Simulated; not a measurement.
# How bonds meet in 44SiO₂–29Al₂O₃–27Li₂O (mol %) glass

A 44SiO₂–29Al₂O₃–27Li₂O (mol %) glass at 2.65 g/cm³. The cell comes from a melt at 4000 K, run with the pair potential of Pedone and co-workers (2006) and cooled to 300 K at 200 K/ps. After that the atoms were relaxed with PBE in the fixed cell. At this density PBE finds a pressure of 2.0 GPa: the cell would rather grow.

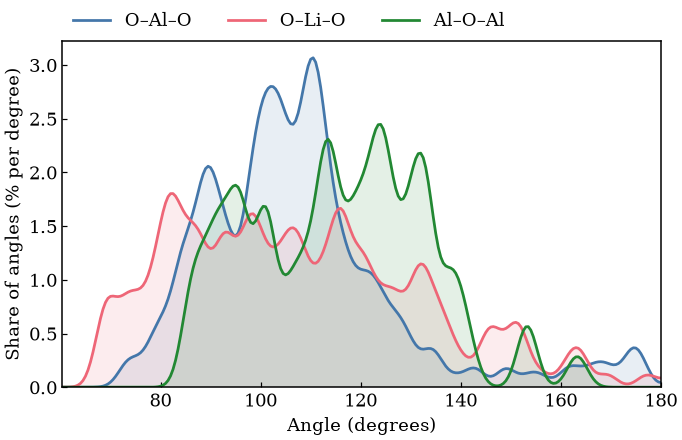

The O–Al–O angles average 107.9° with a standard deviation of 20.1°; 21 of the 32 Al atoms have four neighbours, 10 five and 1 six, counted to 2.6 Å. The O–Li–O angles average 107.6° with a standard deviation of 24.3°; 16 of the 30 Li atoms have four neighbours, 8 three and 6 five, counted to 2.6 Å. The Al–O–Al angles average 115.7° with a standard deviation of 17.7°. The curves are smoothed by 2°.

Unless a measurement is named, the values are calculated.

Cost of the run (relaxation of atoms, PBE, Li30Al32Si24O111, 197 atoms, k-mesh 1×1×1, cutoff 420 eV): 30 min of wall time on 4 threads of Arm Neoverse V1, shared host.
